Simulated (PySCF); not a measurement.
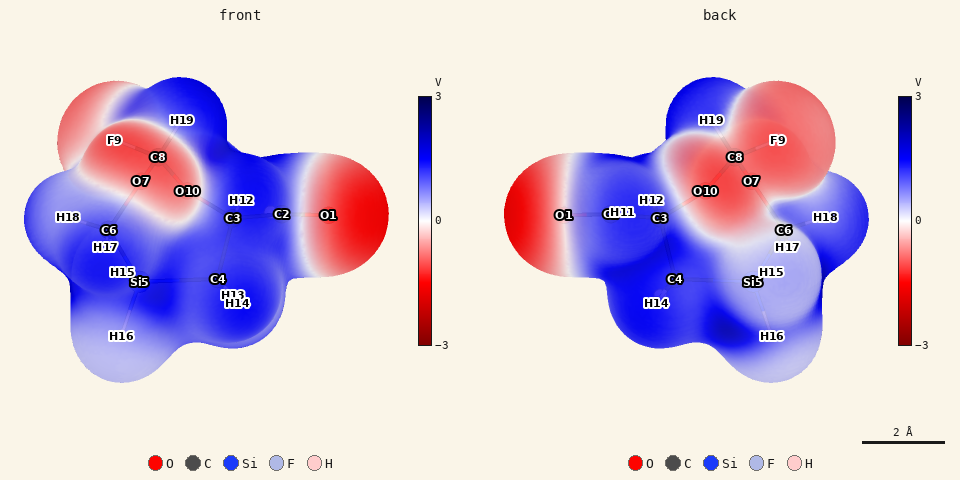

C5H9FO3Si. The electrostatic potential painted on the density surface at 0.004 e/bohr³, seen from the front and from behind; red is negative and blue positive.

Geometry: GFN2-xTB.

Method: PBE0/pcSseg-1, SCF density, gas phase, non-relativistic (PySCF 2.14.0).

The calculation's input:

```
{"job": {"kind": "nmr", "xc": "PBE0", "basis": "pcSseg-1"}, "charge": 0, "multiplicity": 1}
O      3.482902     0.844123     0.430094
C      2.501281     0.773697    -0.250576
C      1.132521     0.384156     0.248837
C      0.996241    -1.139591     0.127392
Si    -0.748677    -1.433742    -0.602643
C     -2.014625    -0.468179     0.472668
O     -1.512054     0.774506     1.000757
C     -0.908528     1.569678     0.096343
F     -1.777778     1.956985    -0.887961
O      0.138210     0.980978    -0.590406
H      2.520495     0.935199    -1.343292
H      0.991287     0.708875     1.284726
H      1.153921    -1.618992     1.090481
H      1.752601    -1.531629    -0.552548
H     -0.822428    -1.070910    -2.014921
H     -1.076471    -2.853588    -0.420840
H     -2.291406    -1.028768     1.365166
H     -2.929873    -0.260985    -0.089284
H     -0.597421     2.487437     0.628542
```

Command:

```sh
OMP_NUM_THREADS=1 python probes_run.py task.json out
```

> Describe the electrostatic potential map.

The most negative region (about −1.6 V) lies over O1, the most positive (about +2.0 V) over Si5. O1 is a likely acceptor of a hydrogen bond.

> What dipole moment does the calculation give?

Its dipole moment is 2.00 D.

Cost: the PBE0/pcSseg-1 NMR shielding run behind this (19 atoms in its input) took 60 s of wall time on one thread of Arm Neoverse V2, with a peak memory of 1.1 GiB. The host was shared, so the time is rough.
